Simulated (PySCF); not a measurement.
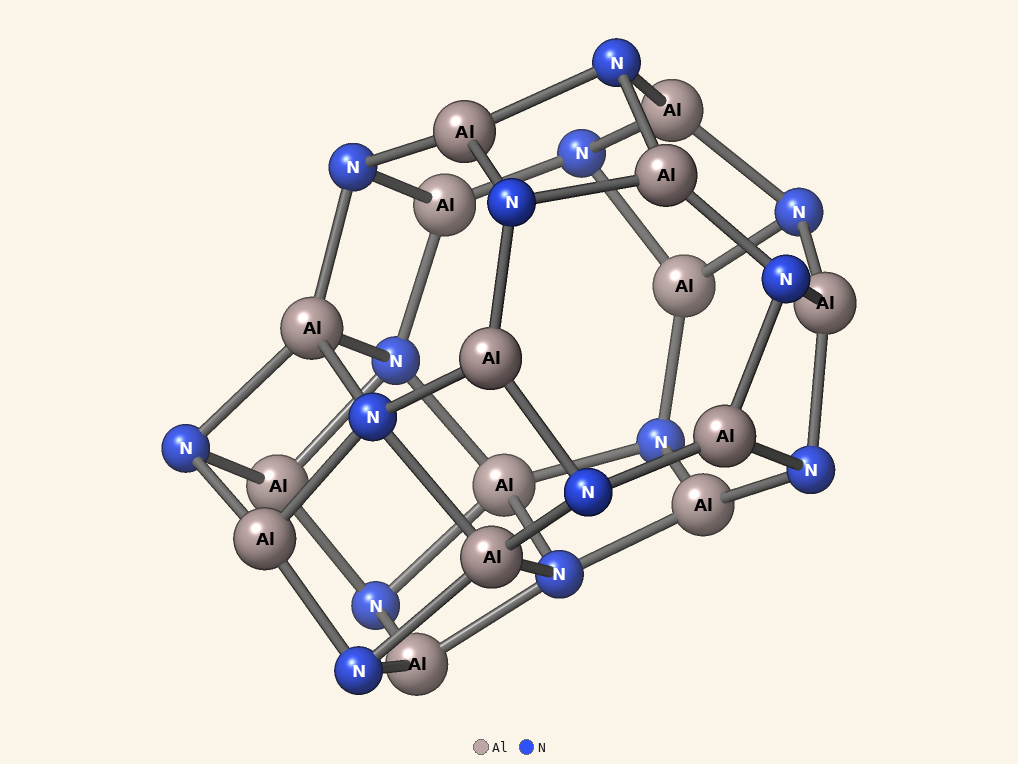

The computed structure is the end point of a GFN2-xTB optimisation. No frequency run is at hand to confirm it as a minimum. Method: PBE0/6-31G*, gas phase (PySCF 2.14.0). Excitations: vertical, Tamm–Dancoff approximation.

Computed properties:

The species is Al₁₅N₁₅.
- dipole moment: 0.17 D
- HOMO energy (Kohn–Sham orbital): −7.09 eV
- LUMO energy (Kohn–Sham orbital): −2.71 eV
- HOMO–LUMO gap: 4.38 eV
- mean static polarisability: 346.4 bohr³
- lowest vertical singlet excitation: 3.45 eV
- its oscillator strength: 0.010
- brightest of the 6 lowest singlets: 3.95 eV
- its oscillator strength: 0.07

The geometry is semi-empirical. Around Al such bond lengths and angles can be off by a tenth of an ångström or more and by several degrees, and values that hang on the shape move with them.

Run time: the PySCF run behind this (30 atoms in its input) took 2.6 min of wall time on 2 threads of Arm Neoverse V2, with a peak memory of 1.7 GiB. The host was shared, so the time is rough.
